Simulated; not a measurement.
# TlRuS3: what a guessed cell relaxes into, part 2 of 3

The task: take a trial cell of TlRuS3 to zero force and stress.

DFT PBE, scalar-relativistic, plane waves, PAW.

## 3. Full relaxation

The input, input.yaml:

```yaml
crystal:
  lattice:
    - [6.583995, 0.0, 0.0]
    - [-3.2919975, 5.70190693, 0.0]
    - [0.0, 0.0, 5.5305558]
  atoms:
    - { symbol: Tl, position: [0.33333333, 0.66666667, 0.75] }
    - { symbol: Tl, position: [0.66666667, 0.33333333, 0.25] }
    - { symbol: Ru, position: [0.0, 0.0, 0.0] }
    - { symbol: Ru, position: [0.0, 0.0, 0.5] }
    - { symbol: S, position: [0.83333333, 0.66666667, 0.75] }
    - { symbol: S, position: [0.33333333, 0.16666667, 0.75] }
    - { symbol: S, position: [0.83333333, 0.16666667, 0.75] }
    - { symbol: S, position: [0.16666667, 0.33333333, 0.25] }
    - { symbol: S, position: [0.66666667, 0.83333333, 0.25] }
    - { symbol: S, position: [0.16666667, 0.83333333, 0.25] }
basis:
  ecutwfc: 420
kpoints:
  mp_grid: { grid: [6, 6, 8] }
hamiltonian:
  xc: pbe
scf:
  occupations: { method: gaussian, width: 0.1 }
output:
  forces: true
  stress: true
  eigenvalues: true
  write_density: true
  write_potential: true
  elf: true
  volumetric_format: npy
relax:
  adjacent_minimum: "off"
  f_tol: 0.01
  max_steps: 80
  cell: { stress_tol: 0.05 }
```

The run is started by

```bash
$ dft run input.yaml --threads 1 --pin off --max-ram 2560MiB --backend cpu --events-out ev --progress --plain --runs-dir out
```

The log of the run:

```text
Warning: RAYON_NUM_THREADS=1 ignored (pool sized by the plan → 1); use --threads N
Engine: dft, x86_64-unknown-linux-gnu
Pseudopotentials: kind: paw
Pseudopotential: Tl, paw, valence charge 13, recommended cutoff 420 eV (normal), Tl.paw
Pseudopotential: Ru, paw, valence charge 16, recommended cutoff 420 eV (normal), Ru.paw
Pseudopotential: S, paw, valence charge 6, recommended cutoff 420 eV (normal), S.paw
Functional definition: PBE
  parameter kappa = 0.804
  parameter beta = 0.06672455060314922
  exchange = pbe_x(kappa = kappa, mu = beta*pi^2/3)
  correlation = pbe_c(beta = beta)
Crystal: 10 atoms, lattice volume = 207.624 Å³
Basis set: ecut = 420 eV, 4063 PW (Γ), exchange–correlation on 90×90×80 points (8 copies of the dense FFT grid, shifted against one another)
Bands: 57, of which v1, the nominal top of the filled ones, is band 47 counted from 1 (46 counted from 0)
Symmetry: 24 space group operations
Space group: P63/mmc (ITA 194), of the structure as read, at distance tolerance 5.9e-5 Å
k-points: 35 of 288
Non-local potential: Tl, projectors of the file, l = 0: 2, l = 1: 2, l = 2: 2, l = 3: 1
Non-local potential: Ru, projectors of the file, l = 0: 3, l = 1: 2, l = 2: 2, l = 3: 1
Non-local potential: S, projectors of the file, l = 0: 2, l = 1: 2, l = 2: 2
PAW form: soft (Blöchl's): semilocal exchange-correlation on the pseudo side does not see the compensation charge
PAW one-centre angular grid: Tl, 590 points (default); XC on 64 Gauss nodes
PAW one-centre angular grid: Ru, 590 points (default); XC on 64 Gauss nodes
PAW one-centre angular grid: S, 110 points (default); XC on 64 Gauss nodes
Initial density: superposition of atomic densities (neutral atoms: chi_scale 0, normalization atom), corrected by the library's trained network
Initial wavefunctions: pseudopotential atomic-orbital guess
Functional: x = pbe(κ = 0.804, μ = 0.2195149727645171), c = pbe(β = 0.06672455060314922)
SCF iter   1: F=—  HF=-40059.414677 eV  |F-HF|=—  |Δ(HF+E_count)|=         —  Δρ=6.60e-3  dr2=7.48e-2  ethr=1.77e-3  ⟨swp⟩=6.6  Hψ=7372  notcnv=0  defer=5
preconditioner: auto → Kerker (q_TF=auto, 2.391 Å⁻¹)  [metal: Δε(μ)=0.033 eV  Ē_g=8.823 eV  σ=0.100 eV  W_gap=0.18  n_scr=46 (ndim 8)  ℏωp=22.8 eV  f_vac=0.000  D(μ)=8.52/eV (n_scr^D=70)]
SCF iter   2: F=—  HF=-40059.408053 eV  |F-HF|=—  |Δ(HF+E_count)|=   6.62e-3  Δρ=2.84e-3  dr2=1.40e-2  ethr=7.95e-5  ⟨swp⟩=1.0  Hψ=2310  notcnv=0  defer=7
SCF iter   3: F=—  HF=-40059.407183 eV  |F-HF|=—  |Δ(HF+E_count)|=   8.70e-4  Δρ=4.77e-4  dr2=4.23e-4  ethr=1.49e-5  ⟨swp⟩=2.3  Hψ=3577  notcnv=0  defer=7
SCF iter   4: F=—  HF=-40059.407239 eV  |F-HF|=—  |Δ(HF+E_count)|=   5.54e-5  Δρ=1.10e-4  dr2=3.47e-5  ethr=4.50e-7  ⟨swp⟩=2.0  Hψ=2634  notcnv=0  defer=7
SCF iter   5: F=—  HF=-40059.407367 eV  |F-HF|=—  |Δ(HF+E_count)|=   1.29e-4  Δρ=3.95e-5  dr2=8.35e-6  ethr=3.70e-8  ⟨swp⟩=2.1  Hψ=3330  notcnv=0  defer=7
SCF iter   6: F=—  HF=-40059.407368 eV  |F-HF|=—  |Δ(HF+E_count)|=   8.29e-7  Δρ=1.11e-5  dr2=6.33e-7  ethr=8.89e-9  ⟨swp⟩=2.0  Hψ=2710  notcnv=0  defer=7
SCF iter   7: F=-40059.407368 eV  HF=-40059.407368 eV  |F-HF|=1.58e-9  |Δ(HF+E_count)|=   1.68e-7  Δρ=2.51e-6  dr2=2.59e-8  ethr=1.06e-10  ⟨swp⟩=12.6  Hψ=13651  notcnv=0
SCF 1 converged in 7 iterations: F = -40059.407368 eV  dr2 = 2.59e-8
relax step   1: F+E_penalty+E_count = -40059.40736829 eV  Δ(F+E_penalty+E_count) = +0.000e0 eV  max|allowed force component| = 4.430e-2 eV/Å  Δτ_max = 0.0000 Å  P = +2.908 GPa  Ω = 207.624 Å³  (7 SCF iters, dr2 threshold 1.00e-7 eV, accepted)
Crystal: 10 atoms, lattice volume = 223.866 Å³
Basis set: ecut = 420 eV, 4411 PW (Γ), exchange–correlation on 90×90×80 points (8 copies of the dense FFT grid, shifted against one another)
Initial density: handed on by an earlier stage of this run
Initial wavefunctions: those handed on with the density
iter 1 solved again at ethr=4.24e-5 eV; its pass at ethr=3.10e-3 eV (dr2=3.98e-2 eV) is discarded
SCF iter   1: F=—  HF=-40059.544413 eV  |F-HF|=—  |Δ(HF+E_count)|=         —  Δρ=5.10e-3  dr2=4.27e-2  ethr=4.24e-5  ⟨swp⟩=2.4  Hψ=10812  notcnv=0
preconditioner: auto → Kerker (q_TF=auto, 2.361 Å⁻¹)  [metal: Δε(μ)=0.014 eV  Ē_g=8.631 eV  σ=0.100 eV  W_gap=0.08  n_scr=46 (ndim 8)  ℏωp=21.9 eV  f_vac=0.004  D(μ)=10.26/eV (n_scr^D=82)]
SCF iter   2: F=—  HF=-40059.539153 eV  |F-HF|=—  |Δ(HF+E_count)|=   5.26e-3  Δρ=2.68e-3  dr2=1.35e-2  ethr=4.24e-5  ⟨swp⟩=1.0  Hψ=1995  notcnv=0
SCF iter   3: F=—  HF=-40059.537048 eV  |F-HF|=—  |Δ(HF+E_count)|=   2.10e-3  Δρ=4.34e-4  dr2=1.03e-3  ethr=1.44e-5  ⟨swp⟩=1.0  Hψ=1995  notcnv=0
SCF iter   4: F=—  HF=-40059.536842 eV  |F-HF|=—  |Δ(HF+E_count)|=   2.06e-4  Δρ=1.60e-4  dr2=1.15e-4  ethr=1.10e-6  ⟨swp⟩=1.0  Hψ=1995  notcnv=0
SCF iter   5: F=—  HF=-40059.536972 eV  |F-HF|=—  |Δ(HF+E_count)|=   1.30e-4  Δρ=5.72e-5  dr2=1.44e-5  ethr=1.22e-7  ⟨swp⟩=2.1  Hψ=2718  notcnv=0
SCF iter   6: F=—  HF=-40059.536969 eV  |F-HF|=—  |Δ(HF+E_count)|=   3.32e-6  Δρ=1.86e-5  dr2=1.20e-6  ethr=1.53e-8  ⟨swp⟩=2.0  Hψ=3599  notcnv=0
SCF iter   7: F=-40059.536969 eV  HF=-40059.536969 eV  |F-HF|=8.13e-9  |Δ(HF+E_count)|=   1.11e-7  Δρ=4.21e-6  dr2=5.16e-8  ethr=1.06e-9  ⟨swp⟩=9.3  Hψ=13420  notcnv=0
SCF 2 converged in 7 iterations: F = -40059.536969 eV  dr2 = 5.16e-8
relax step   2: F+E_penalty+E_count = -40059.53696877 eV  Δ(F+E_penalty+E_count) = -1.296e-1 eV  max|allowed force component| = 1.454e-1 eV/Å  Δτ_max = 0.0647 Å  P = +0.114 GPa  Ω = 223.866 Å³  energy of the carried Pulay correction = -2.515e-3 eV  (7 SCF iters, dr2 threshold 1.00e-6 eV, accepted)
Crystal: 10 atoms, lattice volume = 222.665 Å³
Basis set: ecut = 420 eV, 4363 PW (Γ), exchange–correlation on 90×90×80 points (8 copies of the dense FFT grid, shifted against one another)
iter 1 solved again at ethr=2.16e-6 eV; its pass at ethr=3.10e-3 eV (dr2=2.03e-3 eV) is discarded
SCF iter   1: F=—  HF=-40059.547810 eV  |F-HF|=—  |Δ(HF+E_count)|=         —  Δρ=1.14e-3  dr2=2.19e-3  ethr=2.16e-6  ⟨swp⟩=2.6  Hψ=9674  notcnv=0
preconditioner: auto → Kerker (q_TF=auto, 2.363 Å⁻¹)  [metal: Δε(μ)=0.009 eV  Ē_g=8.650 eV  σ=0.100 eV  W_gap=0.05  n_scr=46 (ndim 8)  ℏωp=22.0 eV  f_vac=0.001  D(μ)=9.87/eV (n_scr^D=70)]
SCF iter   2: F=—  HF=-40059.547562 eV  |F-HF|=—  |Δ(HF+E_count)|=   2.48e-4  Δρ=5.64e-4  dr2=4.87e-4  ethr=2.16e-6  ⟨swp⟩=1.0  Hψ=1995  notcnv=0
SCF iter   3: F=—  HF=-40059.547633 eV  |F-HF|=—  |Δ(HF+E_count)|=   7.14e-5  Δρ=7.72e-5  dr2=1.67e-5  ethr=5.18e-7  ⟨swp⟩=1.3  Hψ=2203  notcnv=0
SCF iter   4: F=—  HF=-40059.547630 eV  |F-HF|=—  |Δ(HF+E_count)|=   3.66e-6  Δρ=2.08e-5  dr2=1.87e-6  ethr=1.77e-8  ⟨swp⟩=2.1  Hψ=2601  notcnv=0
iter 5 did not close the SCF: its close was put off for the readings that it lacked (scf_convergence_deferred on its scf_iter line)
SCF iter   5: F=-40059.547630 eV  HF=-40059.547630 eV  |F-HF|=5.08e-8  |Δ(HF+E_count)|=   9.71e-8  Δρ=7.76e-6  dr2=1.71e-7  ethr=1.99e-9  ⟨swp⟩=2.0  Hψ=3017  notcnv=0
SCF iter   6: F=-40059.547630 eV  HF=-40059.547630 eV  |F-HF|=7.12e-9  |Δ(HF+E_count)|=   7.79e-9  Δρ=2.59e-6  dr2=2.25e-8  ethr=1.82e-10  ⟨swp⟩=5.8  Hψ=12269  notcnv=0
SCF 3 converged in 6 iterations: F = -40059.547630 eV  dr2 = 2.25e-8
relax step   3: F+E_penalty+E_count = -40059.54762971 eV  Δ(F+E_penalty+E_count) = -1.066e-2 eV  max|allowed force component| = 1.636e-2 eV/Å  Δτ_max = 0.0120 Å  P = -0.080 GPa  Ω = 222.665 Å³  energy of the carried Pulay correction = -2.336e-3 eV  (6 SCF iters, dr2 threshold 1.00e-6 eV, accepted)
[... 12 lines left out ...]
relax step   4: F+E_penalty+E_count = -40059.54789289 eV  Δ(F+E_penalty+E_count) = -2.632e-4 eV  max|allowed force component| = 4.823e-3 eV/Å  Δτ_max = 0.0011 Å  P = -0.007 GPa  Ω = 222.693 Å³  energy of the carried Pulay correction = -2.340e-3 eV  (6 SCF iters, dr2 threshold 9.95e-8 eV, accepted)
Initial wavefunctions: pseudopotential atomic-orbital guess (no wavefunctions were taken with the density)
iter 1 solved again at ethr=3.17e-7 eV; its pass at ethr=3.10e-3 eV (dr2=2.98e-4 eV) is discarded
SCF iter   1: F=—  HF=-40059.549769 eV  |F-HF|=—  |Δ(HF+E_count)|=         —  Δρ=1.35e-4  dr2=3.80e-6  ethr=3.17e-7  ⟨swp⟩=3.1  Hψ=12900  notcnv=0
preconditioner: auto → Kerker (q_TF=auto, 2.363 Å⁻¹)  [metal: Δε(μ)=0.016 eV  Ē_g=8.654 eV  σ=0.100 eV  W_gap=0.09  n_scr=46 (ndim 8)  ℏωp=22.0 eV  f_vac=0.001  D(μ)=9.79/eV (n_scr^D=70)]
SCF iter   2: F=—  HF=-40059.550101 eV  |F-HF|=—  |Δ(HF+E_count)|=   3.32e-4  Δρ=6.86e-5  dr2=8.63e-7  ethr=4.04e-9  ⟨swp⟩=2.0  Hψ=2652  notcnv=0
SCF iter   3: F=—  HF=-40059.550167 eV  |F-HF|=—  |Δ(HF+E_count)|=   6.65e-5  Δρ=7.23e-6  dr2=1.92e-8  ethr=9.18e-10  ⟨swp⟩=2.1  Hψ=3268  notcnv=0
SCF iter   4: F=—  HF=-40059.550168 eV  |F-HF|=—  |Δ(HF+E_count)|=   5.12e-7  Δρ=4.10e-7  dr2=4.23e-10  ethr=2.04e-11  ⟨swp⟩=2.0  Hψ=3231  notcnv=0
iter 5 did not close the SCF: its close was put off for the readings that it lacked (scf_convergence_deferred on its scf_iter line)
SCF iter   5: F=-40059.550168 eV  HF=-40059.550168 eV  |F-HF|=2.91e-11  |Δ(HF+E_count)|=  1.24e-10  Δρ=1.07e-7  dr2=4.95e-11  ethr=1.00e-12  ⟨swp⟩=2.0  Hψ=2542  notcnv=0
SCF iter   6: F=-40059.550168 eV  HF=-40059.550168 eV  |F-HF|=1.46e-11  |Δ(HF+E_count)|=  2.91e-11  Δρ=3.80e-8  dr2=5.25e-12  ethr=1.00e-12  ⟨swp⟩=4.2  Hψ=8717  notcnv=0
SCF 5 converged in 6 iterations: F = -40059.550168 eV  dr2 = 5.25e-12
relax step   5: F+E_penalty+E_count = -40059.55016784 eV  Δ(F+E_penalty+E_count) = -2.275e-3 eV  max|allowed force component| = 5.153e-3 eV/Å  Δτ_max = 0.0000 Å  P = -0.009 GPa  Ω = 222.693 Å³  stress off target by 2.61e-2 GPa  SCF on the basis re-selected at this cell (its energy is not comparable with the rows above)  (6 SCF iters)
basis re-selected at this cell: Δ(F+E_penalty+E_count) = -2.275e-3 eV, ΔP = -0.001 GPa vs the last step (what re-selecting the basis moved, of the pressure what is left beyond the Pulay correction that the steps carried, after the strain that the cell walked since its last selection, with what the two solves' SCF thresholds leave and, on support functions, any second-order correction that the steps lacked; it is no measure of the basis error at this ecutwfc). This SCF's stress stands 2.61e-2 GPa from its target on what of the cell is left free (relax.cell.stress_tol is 5.00e-2 GPa) and its largest allowed force component is 5.15e-3 eV/Å (relax.f_tol is 1.00e-2 eV/Å): within both
SCF converged after 6 iterations
Free energy (F): -40059.550168 eV
Harris-Foulkes:  -40059.550168 eV  (|F-HF|=1.46e-11)
Internal energy: -40059.501202 eV  (E = F + TS)
E sigma→0 (E₀):  -40059.525685 eV
Entropy (-TS):   -0.048965 eV (-4.897 meV/atom)
Fermi energy:    7.861113 eV
--- Per-component energies (eV) ---
  E_band       = -563.210924
  E_kinetic    = 2323.886240
  E_local      = -8373.911350  (includes V_loc(G=0)·N_el)
  E_nonlocal   = 1492.936859
  E_hartree    = 3143.106588
  E_xc         = -1420.448588
  E_vxc        = -1280.275379  (∫ρ·V_xc dr)
  E_paw        = -30847.501351  (= ΣΔE_a)
  E_vpaw       = -1012.060223  (= ΣTr[D̂ρ^β])
  E_aug_tail   = -0.000289  (compensation charges beyond the density's cutoff)
  E_ewald      = -6377.569311
  E_smearing   = -0.048965  (= −TS)
  E_closure    = 0.000000  (closes the sum)
  Σ components = -40059.550168   (vs F -40059.550168, Δ=0.00e0)
--- Forces (eV/Å), atoms counted from 1 ---
  atom   1  Tl    -0.00000000     0.00000000    -0.00000000
  atom   2  Tl     0.00000000    -0.00000000     0.00000000
  atom   3  Ru     0.00000000     0.00000000    -0.00000000
  atom   4  Ru     0.00000000    -0.00000000     0.00000000
  atom   5  S     -0.00000000     0.00515290     0.00000000
  atom   6  S     -0.00446254    -0.00257645    -0.00000000
  atom   7  S      0.00446254    -0.00257645     0.00000000
  atom   8  S     -0.00000000    -0.00515290    -0.00000000
  atom   9  S      0.00446254     0.00257645     0.00000000
  atom  10  S     -0.00446254     0.00257645    -0.00000000
  max |Σ_I F_I| component: 1.91e-17 eV/Å
--- Stress (GPa, compression-positive) ---
        0.000292      -0.000000       0.000000
       -0.000000       0.000292       0.000000
        0.000000       0.000000      -0.026119
  P = ⅓ Tr σ = -0.0085 GPa (-0.085 kbar)
--- Band table (eV; the first three rows and the last of 35) ---
  k-point 0: bands = ["-65.3904", "-65.3604", "-35.7241", "-35.3865", "-35.2945", "-35.2945", "-35.2537", "-35.2537", "-5.7356", "-4.2239", "-4.2239", "-4.2102", "-4.1055", "-4.1055", "-2.6307", "-2.6307", "-2.6240", "-2.6060", "-2.6060", "-2.5531", "-2.5531", "-2.5247", "-2.4777", "-2.4777", "1.3645", "2.5569", "2.5569", "2.5754", "2.9569", "3.7759", "3.7759", "4.0793", "4.6986", "4.7292", "4.7292", "5.0869", "5.0869", "5.1903", "5.1903", "5.5565", "6.5577", "6.5577", "6.8746", "7.0954", "7.2575", "7.2575", "7.3414", "7.3414", "8.0621", "8.3497", "10.0381", "10.0381", "11.0698", "11.7349", "11.7349", "12.2776", "13.7592"]
  k-point 1: bands = ["-65.3892", "-65.3615", "-35.7115", "-35.3996", "-35.2930", "-35.2930", "-35.2553", "-35.2553", "-5.6855", "-4.2768", "-4.2191", "-4.2191", "-4.1100", "-4.1100", "-2.6268", "-2.6268", "-2.6226", "-2.6032", "-2.6032", "-2.5509", "-2.5509", "-2.5378", "-2.4797", "-2.4797", "1.4532", "2.5207", "2.6158", "2.6158", "3.1852", "3.7158", "3.7158", "4.0457", "4.4222", "4.4222", "4.5295", "4.9227", "4.9227", "5.3165", "5.5560", "5.5560", "6.6384", "6.6384", "6.9115", "7.3635", "7.3682", "7.3682", "7.3704", "7.3704", "8.0054", "8.2294", "10.0419", "10.0419", "11.3073", "11.6887", "11.6887", "12.0249", "13.8453"]
  k-point 2: bands = ["-65.3860", "-65.3648", "-35.6755", "-35.4368", "-35.2886", "-35.2886", "-35.2597", "-35.2597", "-5.5401", "-4.4636", "-4.2057", "-4.2057", "-4.1226", "-4.1226", "-2.6189", "-2.6170", "-2.6170", "-2.5975", "-2.5975", "-2.5654", "-2.5432", "-2.5432", "-2.4860", "-2.4860", "1.7134", "2.5507", "2.7867", "2.7867", "3.5184", "3.5839", "3.5839", "3.8614", "4.0575", "4.0575", "4.2207", "4.5363", "4.5363", "5.0167", "6.0890", "6.0890", "6.8406", "6.8406", "7.0193", "7.4352", "7.4352", "7.5405", "7.5405", "7.7098", "7.8506", "7.9315", "10.1190", "10.1190", "11.5265", "11.5265", "11.7016", "11.9056", "13.5431"]
  k-point 34: bands = ["-65.3754", "-65.3754", "-35.5570", "-35.5570", "-35.2742", "-35.2742", "-35.2742", "-35.2742", "-4.7764", "-4.7764", "-4.4138", "-4.4138", "-4.1564", "-4.1564", "-2.6263", "-2.6263", "-2.6154", "-2.6154", "-2.5870", "-2.5870", "-2.5787", "-2.5787", "-2.5550", "-2.5550", "1.9523", "1.9523", "3.1534", "3.1534", "3.6079", "3.6079", "3.6816", "3.6816", "3.9602", "3.9602", "4.4893", "4.4893", "5.1512", "5.1512", "6.3654", "6.3654", "6.4116", "6.4116", "6.7603", "6.7603", "7.9691", "7.9691", "8.1190", "8.1190", "8.1478", "8.1478", "9.6918", "9.6918", "10.7090", "10.7090", "11.7579", "11.7579", "12.0145"]
--- Relaxed structure (4 steps of the walk, 4 accepted, 1 SCFs on fresh bases) ---
  F+E_penalty+E_count = -40059.55016784 eV   max|allowed force component| = 5.153e-3 eV/Å   (the final SCF, on the basis selected at the relaxed cell)
  cell:  # Å, volume = 222.6932 Å³
    - [6.723005145560957, 4.568383619684749e-33, 5.353574554318066e-35]
    - [-3.3615025727804784, 5.822293245829286, 5.253588894517291e-18]
    - [4.4970026249921765e-35, 5.0957104162152536e-18, 5.689175752906087]
  atoms:
    - { symbol: Tl, position: [0.33333333333333326, 0.6666666666666665, 0.75] }
    - { symbol: Tl, position: [0.6666666666666665, 0.33333333333333326, 0.25] }
    - { symbol: Ru, position: [8.326015129235716e-20, 2.719106302342253e-19, 1.1154384073143906e-35] }
    - { symbol: Ru, position: [8.326015129235715e-20, 2.7191063023422527e-19, 0.5] }
    - { symbol: S, position: [0.8380585832876666, 0.6761171665753333, 0.75] }
    - { symbol: S, position: [0.3238828334246665, 0.16194141671233325, 0.75] }
    - { symbol: S, position: [0.8380585832876667, 0.16194141671233325, 0.75] }
    - { symbol: S, position: [0.16194141671233325, 0.3238828334246665, 0.25] }
    - { symbol: S, position: [0.6761171665753334, 0.8380585832876667, 0.25] }
    - { symbol: S, position: [0.1619414167123333, 0.8380585832876667, 0.25] }
```

Wall time 2.4 min (1 thread of Intel Xeon at 2.70GHz, shared host); peak memory 0.69 GiB.

Relaxation path:

| step | E - E(step 1) (eV/cell) | largest force component (eV/Å) | pressure (GPa) | volume (Å³) |
| --- | --- | --- | --- | --- |
| 1 | 0.0000 | 0.0443 | 2.91 | 207.62 |
| 2 | -0.1296 | 0.1454 | 0.11 | 223.87 |
| 3 | -0.1403 | 0.0164 | -0.08 | 222.67 |
| 4 | -0.1405 | 0.0048 | -0.01 | 222.69 |
| 5 | -0.1428 | 0.0052 | -0.01 | 222.69 |

Step 1 is the start. Step 5 repeats the geometry before it on a plane-wave basis chosen anew for that cell, so its energy need not be comparable with the rows above.

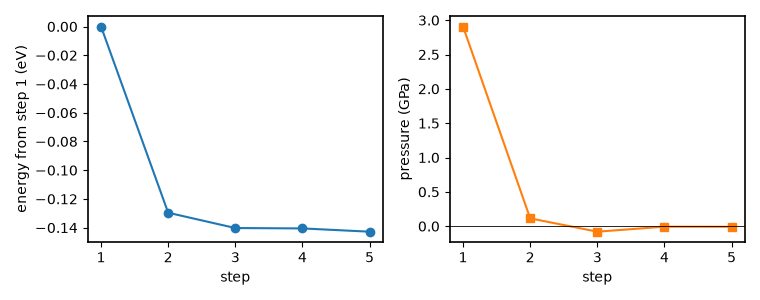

Energy and pressure along the relaxation.

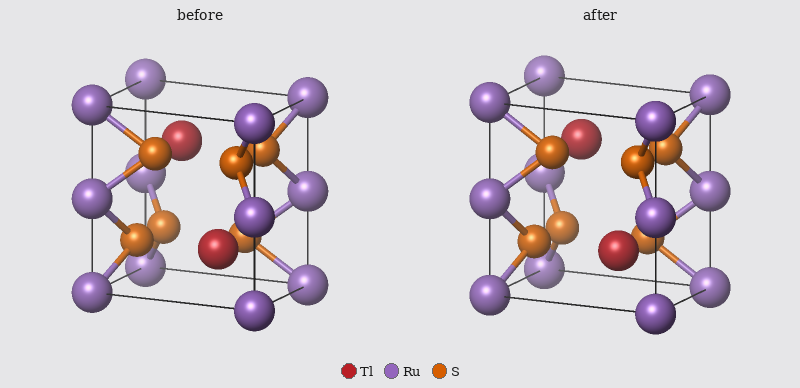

Before and after, at one scale.

|  | before | after | change |
| --- | --- | --- | --- |
| a (Å) | 6.584 | 6.723 | +2.1 % |
| b (Å) | 6.584 | 6.723 | +2.1 % |
| c (Å) | 5.531 | 5.689 | +2.9 % |
| volume (Å³/atom) | 20.76 | 22.27 | +7.3 % |
| shortest distance (Å) | 2.350 | 2.362 | +0.5 % |
| space group (0.01 Å) | P6_3/mmc | P6_3/mmc | same |

Forces and stress were held to the start's 24 operations: a distortion of lower symmetry was not tested.

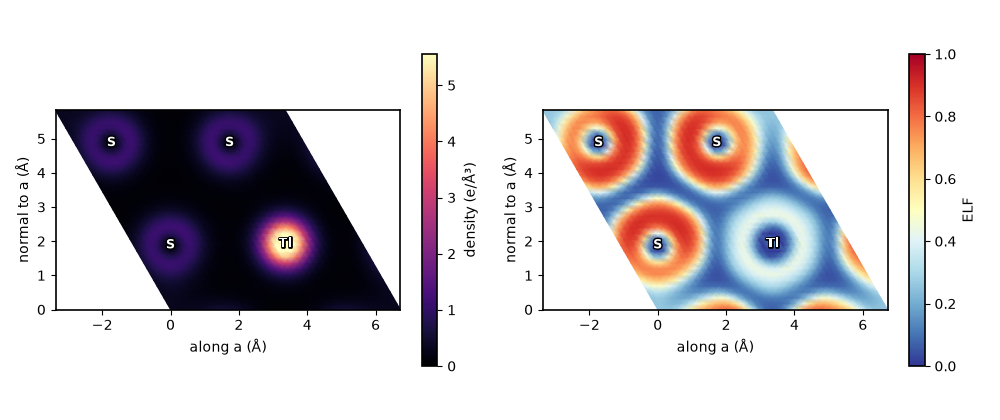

Density (left) and ELF (right) in a lattice plane of the grid's cell (edges 6.72 and 6.72 Å, at 0.250 of the third edge), which holds Tl and S. Only atoms in the plane are labelled; the density scale stops at 5.56 e/Å³. Both are smooth fields of the valence electrons: close to the nuclei they are not physical.

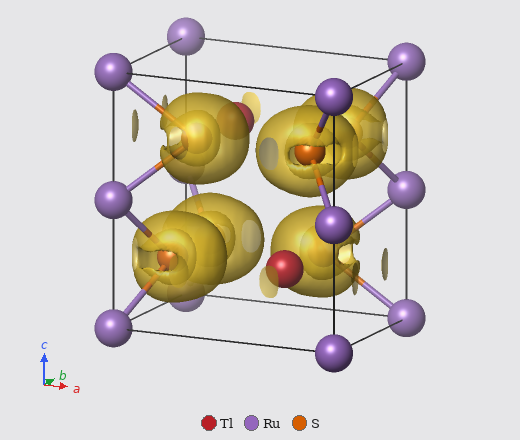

Surface of ELF = 0.78, drawn in one cell.

Outside the cores ELF peaks at 0.91 beside S, off the lines to its neighbours, 0.8 Å from S; 0.84 on the S–Ru line, 0.8 Å from S.

[end of part 2 of 3]
